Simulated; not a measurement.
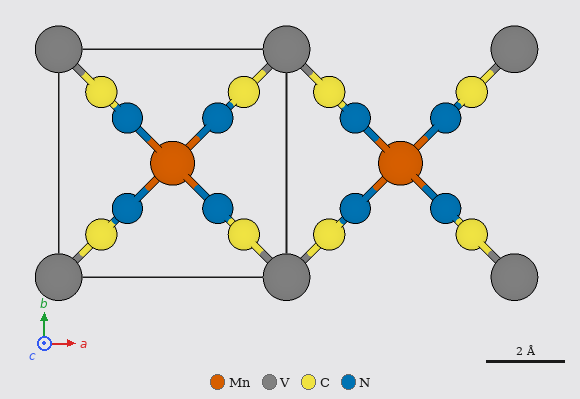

A crystal of MnVC₄N₄ (a generated structure, set up in P-43m) (coarse preliminary run), before the relaxation. A ball-and-stick model of the cell of the calculation, repeated 2 × 1 × 1 with one cell outlined, seen along the c axis.

Theory: DFT PBE, scalar-relativistic, plane waves, PAW.

Input file:
```yaml
crystal:
  lattice:
    - [5.90860265, 0.0, 0.0]
    - [0.0, 5.90860265, 0.0]
    - [0.0, 0.0, 5.90860265]
  atoms:
    - { symbol: Mn, position: [0.5, 0.5, 0.5], spin: 4.0 }
    - { symbol: V, position: [0.0, 0.0, 0.0], spin: 2.0 }
    - { symbol: C, position: [0.18731679, 0.18731679, 0.18731679] }
    - { symbol: C, position: [0.18731679, 0.81268321, 0.81268321] }
    - { symbol: C, position: [0.81268321, 0.18731679, 0.81268321] }
    - { symbol: C, position: [0.81268321, 0.81268321, 0.18731679] }
    - { symbol: "N", position: [0.30164159, 0.30164159, 0.30164159] }
    - { symbol: "N", position: [0.30164159, 0.69835841, 0.69835841] }
    - { symbol: "N", position: [0.69835841, 0.30164159, 0.69835841] }
    - { symbol: "N", position: [0.69835841, 0.69835841, 0.30164159] }
basis:
  ecutwfc: 420
kpoints:
  mp_grid: { grid: [4, 4, 4] }
hamiltonian:
  xc: pbe
scf:
  occupations: { method: gaussian, width: 0.1 }
  lower_state_search: "off"
output:
  forces: true
  stress: true
  eigenvalues: true
  populations: true
magnetization:
  spin_polarized: true
relax:
  adjacent_minimum: "off"
  f_tol: 0.04
  max_steps: 70
  cell: { stress_tol: 0.4 }
```

Launched with:
```bash
dft run input.yaml --threads 1 --pin off --max-ram 2560MiB --backend cpu --events-out ev --progress --plain --runs-dir out
```

What does the optimiser find from here?

Answer. The largest moves relative to the cell, 0.068 Å, are those of C3, C4, C5 and C6. C3 goes along [1 1 1]. Largest moves by element: C 0.068 Å, N 0.057 Å. V and Mn stay in place. Cell: a = b = c 5.909 → 5.998 Å (+1.5 %). Volume +4.6 %. Among the contacts that change: V2–C3 1.917 → 2.014 Å, Mn1–N10 2.030 → 2.004 Å, C3–N7 1.170 → 1.177 Å. The space group stays P-43m (No. 215). The energy falls by 30.0 meV per atom in 3 accepted moves (4 points after the start). Largest force component: 0.68 eV/Å at the start, 0.0086 eV/Å at the end. The pressure goes from 3.84 to 0.16 GPa. The SCF was repeated once at an unchanged geometry on a basis and grid sized afresh for the cell, which shifted the energy by 2.1 meV per atom at most.

History of the run:

```
step  E − E(0), meV/atom  largest force component, eV/Å  pressure, GPa  volume, Å³/atom                      note
   0                0.00                         0.6757           3.84           20.628                          
   1              -22.76                         0.3832           0.95           21.211                          
   2              -27.79                         0.0937           0.10           21.522                          
   3              -27.86                         0.0075           0.02           21.583                          
   4              -29.98                         0.0086           0.16           21.583  same geometry, new basis
```

Final geometry:

```
CELL_PARAMETERS angstrom
5.99838 0.00000 0.00000
0.00000 5.99838 0.00000
0.00000 0.00000 5.99838
ATOMIC_POSITIONS crystal
Mn 0.50000 0.50000 0.50000
V 0.00000 0.00000 0.00000
C 0.19383 0.19383 0.19383
C 0.19383 0.80617 0.80617
C 0.80617 0.19383 0.80617
C 0.80617 0.80617 0.19383
N 0.30710 0.30710 0.30710
N 0.30710 0.69290 0.69290
N 0.69290 0.30710 0.69290
N 0.69290 0.69290 0.30710
```

After the run, drawn alike:

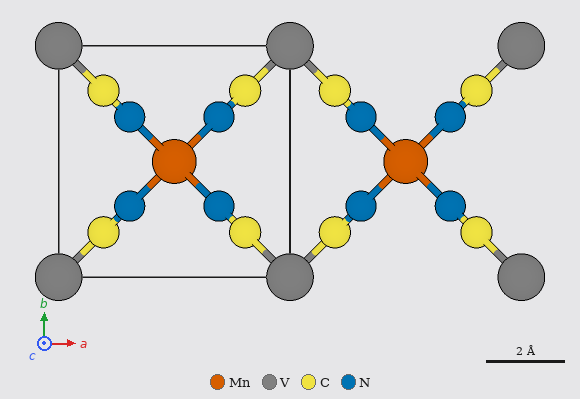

The PBE cell relaxation behind this (10 atoms in its input) took 72 s on one thread of Intel Xeon Platinum 8375C (Ice Lake), with a peak memory of 0.6 GiB. The host was shared, and the program was a development build.
